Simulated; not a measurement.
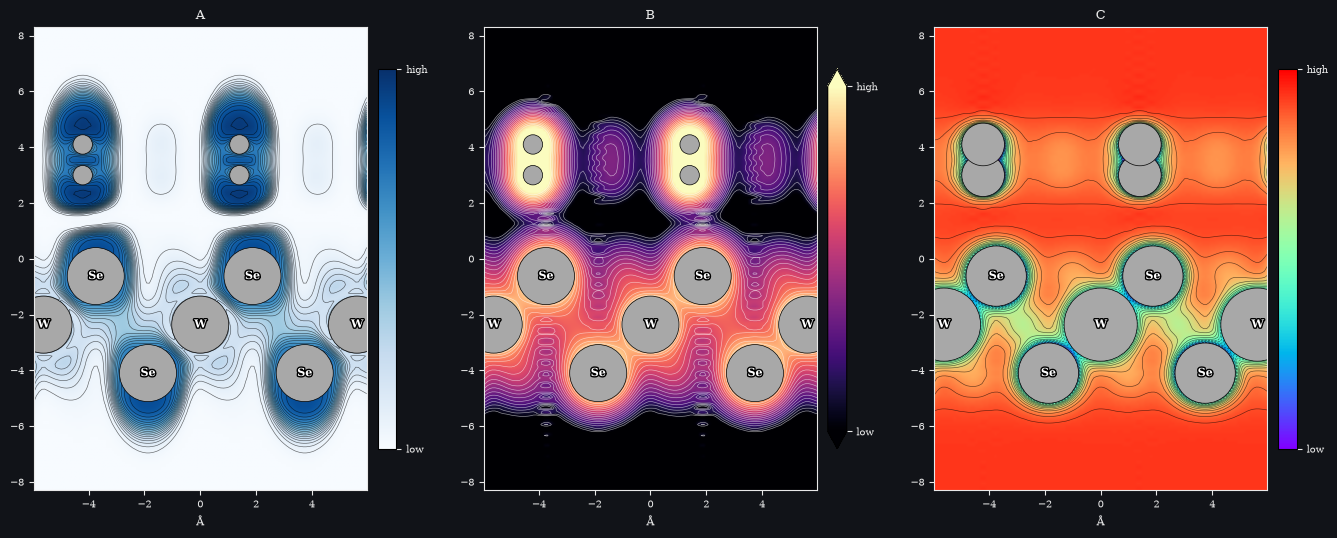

WSe2N2 (slab): 3 fields on the (110) plane of the calculation cell, a cut from vacuum to vacuum, with unlabelled colour scales. Grey discs cover the atomic cores.

A point of a scan over the structure, not its minimum; PAW files of the earlier set (soft_1).

Computed with DFT PBE+D3(BJ), scalar-relativistic, plane waves, PAW.

```
W Se N
1.0
     3.24379    0.00000    0.00000
    -1.62189    2.80920    0.00000
     0.00000    0.00000   20.07825
W Se N
1 2 2
Direct
  0.00000 0.00000 0.28584
  0.33333 0.66667 0.37246
  0.66667 0.33333 0.19922
  0.33333 0.83333 0.55261
  0.33333 0.83333 0.60746
```

**Which field does each panel show? The fields are: electron localisation function, electrostatic potential energy of an electron and valence pseudo-density.**

Panel A: electron localisation function. Panel B: valence pseudo-density. Panel C: electrostatic potential energy of an electron (low next to the atoms, rising into the space between them). From the grid: W–Se (2.56 Å): the density is about 0.51 e/Å³ at the midpoint; the ELF is about 0.45 at the midpoint.

Cost: the PBE+D3(BJ) relaxation behind this (5 atoms in its input) took 3.7 min on one thread of Arm Neoverse V1, with a peak memory of 0.51 GiB. Command: `dft run input.yaml --threads 1 --pin off --max-ram 3072MiB --backend cpu --events-out ev --progress --plain --runs-dir out`. The host was shared, and the program was a development build.
